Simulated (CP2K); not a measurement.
# C3H9Sb (trimethylantimony) at GFN2-xTB

What is the energy change on altering one bond length of C3H9Sb (trimethylantimony) at GFN2-xTB? 

The calculation is run with CP2K 2026.2.

**1. The structure to begin with**

C3H9Sb has 13 atoms, charge 0, and is taken as a singlet. As SMILES, `C[Sb](C)C`. The shape is that of a PBE0-D4/def2-TZVP optimisation.

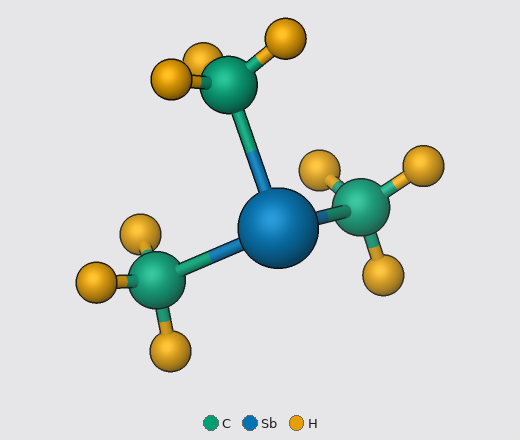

Viewed from a chosen angle; carbon teal, antimony blue, hydrogen amber.

**2. The energy at GFN2-xTB**

File qs.inp:

```
&GLOBAL
    PROJECT qs
    RUN_TYPE ENERGY
    PRINT_LEVEL MEDIUM
&END GLOBAL

&FORCE_EVAL
    METHOD QUICKSTEP
    &DFT
        &QS
            METHOD XTB
            EPS_DEFAULT 1.0E-10
            &XTB
                GFN_TYPE TBLITE
                &TBLITE
                    METHOD GFN2
                &END TBLITE
                CHECK_ATOMIC_CHARGES F
            &END XTB
        &END QS
        &POISSON
            PERIODIC NONE
            POISSON_SOLVER ANALYTIC
        &END POISSON
        &SCF
            SCF_GUESS ATOMIC
            EPS_SCF 1.0E-07
            MAX_SCF 150
            ADDED_MOS 4
            &DIAGONALIZATION
                ALGORITHM STANDARD
            &END DIAGONALIZATION
            &MIXING
                METHOD DIRECT_P_MIXING
                ALPHA 0.4
            &END MIXING
        &END SCF
        &PRINT
            &MOMENTS
                PERIODIC F
                REFERENCE COM
                MAX_MOMENT 1
            &END MOMENTS
            &MO ON
                ENERGIES T
                OCCUPATION_NUMBERS T
                NDIGITS 6
                &EACH
                    QS_SCF 0
                &END EACH
                ADD_LAST NUMERIC
            &END MO
            &HIRSHFELD OFF
            &END HIRSHFELD
        &END PRINT
    &END DFT
    &SUBSYS
        &CELL
            ABC 15.8 17.1 15.1
            PERIODIC NONE
        &END CELL
        &COORD
            C     -0.627060     1.613630    -0.596750
            Sb     0.652600    -0.078480    -0.986730
            C      1.547960    -0.074710     0.975700
            C     -0.846730    -1.547890    -0.491030
            H     -0.031480     2.527050    -0.572700
            H     -1.133390     1.486100     0.361170
            H     -1.370260     1.702910    -1.390050
            H      0.772940     0.002250     1.739680
            H      2.112440    -0.996110     1.124100
            H      2.230910     0.770880     1.066340
            H     -0.382820    -2.531060    -0.402650
            H     -1.598280    -1.586820    -1.280530
            H     -1.326820    -1.287750     0.453470
        &END COORD
        &TOPOLOGY
            &CENTER_COORDINATES
            &END CENTER_COORDINATES
        &END TOPOLOGY
    &END SUBSYS
&END FORCE_EVAL
```

Command:

```bash
$ OMP_NUM_THREADS=1 cp2k.psmp -i qs.inp > qs.out 2>&1
```

Standard output:

```text
CP2K| version string:                                       CP2K version 2026.2
[...]
 GLOBAL| Method name                                                        CP2K
[...]
 GLOBAL| Run type                                                         ENERGY
[...]
                             - Atoms:                                         13
[...]
                             - Spherical basis functions:                     30
[...]
 Number of electrons:                                                         26
[...]
  *** SCF run converged in    17 steps ***
[...]
  Fermi energy:                                                -0.20391104363484
[...]
 TB_DIPOLE| Moment [Debye]          0.42423135      -0.05106138      -0.64133542
 TB_DIPOLE| Derivative [a.u.]       0.00000000       0.00000000       0.00000000
[...]
 ENERGY| Total FORCE_EVAL ( QS ) energy [hartree]            -13.192063352426839
[...]
```

Wall time 0.22 s (1 thread of Arm Neoverse V2, shared host).

**3. The distorted shape at the same level**

File mol.inp:

```
&FORCE_EVAL
 METHOD Quickstep
 &DFT
  &QS
   METHOD XTB
   EPS_DEFAULT 1.0E-10
   &XTB
    GFN_TYPE TBLITE
    &TBLITE
     METHOD GFN2
    &END TBLITE
    CHECK_ATOMIC_CHARGES F
   &END XTB
  &END QS
  # isolated system
  &POISSON
   PERIODIC NONE
   POISSON_SOLVER ANALYTIC
  &END POISSON
  &SCF
   SCF_GUESS ATOMIC
   EPS_SCF 1.0E-07
   MAX_SCF 150
   ADDED_MOS 4
   &DIAGONALIZATION
    ALGORITHM STANDARD
   &END DIAGONALIZATION
   &MIXING
    METHOD DIRECT_P_MIXING
    ALPHA 0.4
   &END MIXING
  &END SCF
  &PRINT
   &MOMENTS
    PERIODIC F
    REFERENCE COM
    MAX_MOMENT 1
   &END MOMENTS
   &MO ON
    ENERGIES T
    OCCUPATION_NUMBERS T
    NDIGITS 6
    &EACH
     QS_SCF 0
    &END EACH
    ADD_LAST NUMERIC
   &END MO
   &HIRSHFELD OFF
   &END HIRSHFELD
  &END PRINT
 &END DFT
 # atoms, cell and kinds
 &SUBSYS
  &CELL
   ABC 16.1 17.3 15.1
   PERIODIC NONE
  &END CELL
  &COORD
   C     -0.402168     1.834035    -0.671103
   Sb     0.877492     0.141925    -1.061083
   C      1.772852     0.145695     0.901347
   C     -0.846730    -1.547890    -0.491030
   H      0.193412     2.747455    -0.647053
   H     -0.908498     1.706505     0.286817
   H     -1.145368     1.923315    -1.464403
   H      0.997832     0.222655     1.665327
   H      2.337332    -0.775705     1.049747
   H      2.455802     0.991285     0.991987
   H     -0.382820    -2.531060    -0.402650
   H     -1.598280    -1.586820    -1.280530
   H     -1.326820    -1.287750     0.453470
  &END COORD
  &TOPOLOGY
   &CENTER_COORDINATES
   &END CENTER_COORDINATES
  &END TOPOLOGY
 &END SUBSYS
&END FORCE_EVAL

&GLOBAL
 PROJECT_NAME mol
 RUN_TYPE ENERGY
 PRINT_LEVEL MEDIUM
&END GLOBAL
```

Command:

```bash
$ OMP_NUM_THREADS=1 cp2k.psmp -i mol.inp > mol.out 2>&1
```

Standard output:

```text
CP2K| version string:                                       CP2K version 2026.2
[...]
 GLOBAL| Method name                                                        CP2K
[...]
 GLOBAL| Run type                                                         ENERGY
[...]
                             - Atoms:                                         13
[...]
                             - Spherical basis functions:                     30
[...]
 Number of electrons:                                                         26
[...]
  *** SCF run converged in    18 steps ***
[...]
  Fermi energy:                                                -0.25469421632814
[...]
 TB_DIPOLE| Moment [Debye]          0.78153630       0.29005799      -0.76931320
 TB_DIPOLE| Derivative [a.u.]       0.00000000       0.00000000       0.00000000
[...]
 ENERGY| Total FORCE_EVAL ( QS ) energy [hartree]            -13.177207553750817
[...]
```

Run time: 0.22 s. Hardware: 1 thread of Arm Neoverse V2, shared host.

**4. Summary of results**

At GFN2-xTB:

| quantity | value |
| --- | --- |
| first shape: total energy | -13.19206 Eh |
| first shape: dipole moment (from atomic charges alone) | 0.77 D |
| first shape: HOMO energy | -9.85 eV |
| first shape: LUMO energy | -4.63 eV |
| first shape: HOMO–LUMO gap | 5.21 eV |
| first shape: dispersion energy | -19.65 kJ/mol |
| distorted shape: total energy | -13.17721 Eh |
| distorted shape: dipole moment (from atomic charges alone) | 1.13 D |
| distorted shape: HOMO energy | -9.74 eV |
| distorted shape: LUMO energy | -6.03 eV |
| distorted shape: HOMO–LUMO gap | 3.70 eV |
| distorted shape: dispersion energy | -19.30 kJ/mol |
| energy change with the Sb2–C4 bond stretched from 2.157 to 2.481 Å | 0.404 eV |

**Reading.** With the Sb2–C4 bond stretched from 2.157 to 2.481 Å the energy rises by 0.40 eV (9.3 kcal/mol). The first shape isn't relaxed at this level, so the change isn't measured from a minimum. The dipole (first shape) comes from point charges on the atoms alone, without atomic dipoles, so it is partial. The dipole (distorted shape) comes from point charges on the atoms alone, without atomic dipoles, so it is partial.
